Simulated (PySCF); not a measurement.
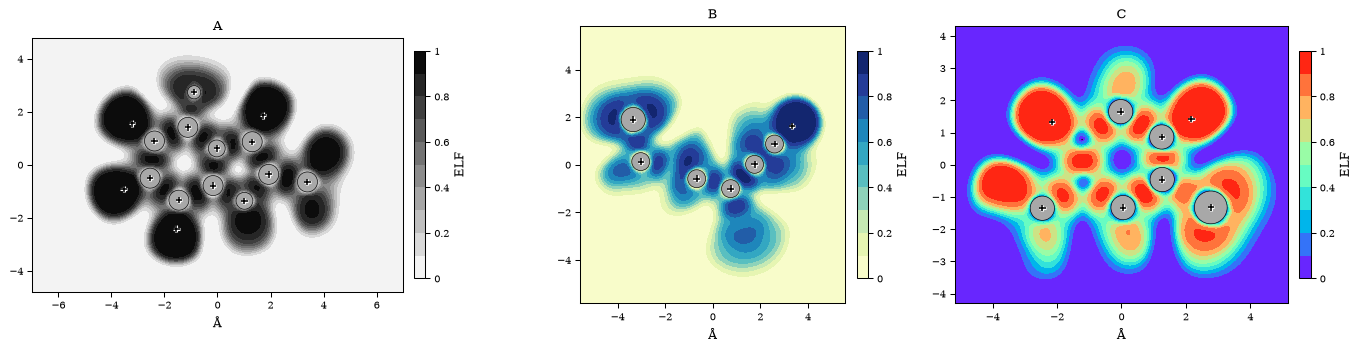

The ELF of 3 systems, each on a plane through atoms (crosses mark nuclei in the plane; grey discs cover the cores).

Level of theory: PBE0/pcSseg-1, SCF density, gas phase, non-relativistic in PySCF 2.14.0.

System 1: C9H7Cl (SMILES C#CC1(C#C)C/C1=C\CCl), the plane of atoms C2, C3 and C7. Geometry: GFN2-xTB.

```xyz
17

C    -2.4218   -2.0240   -0.6980
C    -1.8248   -1.0466   -0.3489
C    -1.1075    0.1210    0.0778
C    -1.6623    1.3602   -0.3879
C    -2.1298    2.3924   -0.7756
C    -0.4378    0.0959    1.4617
C     0.3636    0.0195    0.2456
C     1.5334   -0.0590   -0.3397
C     2.8125   -0.1473    0.4190
Cl    3.5307   -1.7849    0.2061
H    -2.9444   -2.8790   -1.0067
H    -2.5402    3.2955   -1.1160
H    -0.4391    1.0155    2.0312
H    -0.5636   -0.7978    2.0578
H     1.6106   -0.0983   -1.4179
H     2.6606   -0.0086    1.4885
H     3.5530    0.5576    0.0414
```

System 2: C9H9FN2 (SMILES CCc1cn2c(F)cccc2n1), the plane of atoms C10, C11 and N12. Geometry: GFN2-xTB.

| atom | x (Å) | y (Å) | z (Å) |
| --- | --- | --- | --- |
| C | -3.3244 | -0.2515 | 0.6494 |
| C | -2.5968 | -0.3259 | -0.6947 |
| C | -1.1286 | -0.1611 | -0.5071 |
| C | -0.3905 | 1.0002 | -0.5935 |
| N | 0.8945 | 0.6537 | -0.3067 |
| C | 2.0464 | 1.3510 | -0.2399 |
| F | 1.9524 | 2.6673 | -0.4985 |
| C | 3.2252 | 0.7528 | 0.0722 |
| C | 3.2399 | -0.6341 | 0.3330 |
| C | 2.0884 | -1.3668 | 0.2731 |
| C | 0.8825 | -0.7301 | -0.0517 |
| N | -0.3371 | -1.2056 | -0.1755 |
| H | -3.1646 | 0.7183 | 1.1161 |
| H | -2.9479 | -1.0232 | 1.3160 |
| H | -4.3928 | -0.3978 | 0.5094 |
| H | -2.9681 | 0.4549 | -1.3611 |
| H | -2.7812 | -1.2997 | -1.1500 |
| H | -0.6752 | 2.0034 | -0.8342 |
| H | 4.1251 | 1.3417 | 0.1155 |
| H | 4.1772 | -1.1048 | 0.5813 |
| H | 2.0668 | -2.4255 | 0.4671 |

System 3: C7H10ClF, the plane of atoms C5, C6 and C7. Geometry: GFN2-xTB.

```json
{"atom": "F", "x (Å)": "2.5643", "y (Å)": "0.2198", "z (Å)": "-1.1190"}
{"atom": "C", "x (Å)": "2.2515", "y (Å)": "0.1805", "z (Å)": "0.2183"}
{"atom": "C", "x (Å)": "0.7422", "y (Å)": "0.0770", "z (Å)": "0.4206"}
{"atom": "C", "x (Å)": "0.1744", "y (Å)": "-1.1773", "z (Å)": "-0.2435"}
{"atom": "C", "x (Å)": "-1.3018", "y (Å)": "-1.3363", "z (Å)": "0.1072"}
{"atom": "C", "x (Å)": "-2.0543", "y (Å)": "-0.0519", "z (Å)": "-0.0606"}
{"atom": "C", "x (Å)": "-1.4433", "y (Å)": "1.1159", "z (Å)": "-0.1717"}
{"atom": "Cl", "x (Å)": "-2.3637", "y (Å)": "2.5761", "z (Å)": "-0.3810"}
{"atom": "C", "x (Å)": "0.0385", "y (Å)": "1.3130", "z (Å)": "-0.1482"}
{"atom": "H", "x (Å)": "2.6523", "y (Å)": "1.0994", "z (Å)": "0.6584"}
{"atom": "H", "x (Å)": "2.7704", "y (Å)": "-0.6893", "z (Å)": "0.6340"}
{"atom": "H", "x (Å)": "0.5633", "y (Å)": "0.0230", "z (Å)": "1.4993"}
{"atom": "H", "x (Å)": "0.2886", "y (Å)": "-1.0844", "z (Å)": "-1.3245"}
{"atom": "H", "x (Å)": "0.7295", "y (Å)": "-2.0594", "z (Å)": "0.0810"}
{"atom": "H", "x (Å)": "-1.4058", "y (Å)": "-1.6694", "z (Å)": "1.1453"}
{"atom": "H", "x (Å)": "-1.7567", "y (Å)": "-2.1039", "z (Å)": "-0.5226"}
{"atom": "H", "x (Å)": "-3.1318", "y (Å)": "-0.1163", "z (Å)": "-0.0777"}
{"atom": "H", "x (Å)": "0.2817", "y (Å)": "2.1973", "z (Å)": "0.4452"}
{"atom": "H", "x (Å)": "0.3909", "y (Å)": "1.4954", "z (Å)": "-1.1682"}
```

### Match each panel to its system.

Panel A is system 2, C9H9FN2: the plane holds C, N, F and H. C–N (1.31 Å): the ELF peaks at about 0.90 between the atoms; a covalent bond. Panel B is system 1, C9H7Cl: the plane holds C, Cl and H. C–C (1.20 Å): the ELF peaks at about 0.85 between the atoms; a multiple bond. Panel C is system 3, C7H10ClF: the plane holds C, Cl and H. C–C (1.32 Å): the ELF peaks at about 0.90 between the atoms (a multiple bond).

Time and hardware: 3 timed runs behind this (PBE0/pcSseg-1 NMR shielding; inputs of 17 to 21 atoms) took 85 s to 2.1 min of wall time each, on one thread of Arm Neoverse N1. The hosts were shared with other jobs, which can slow a run.
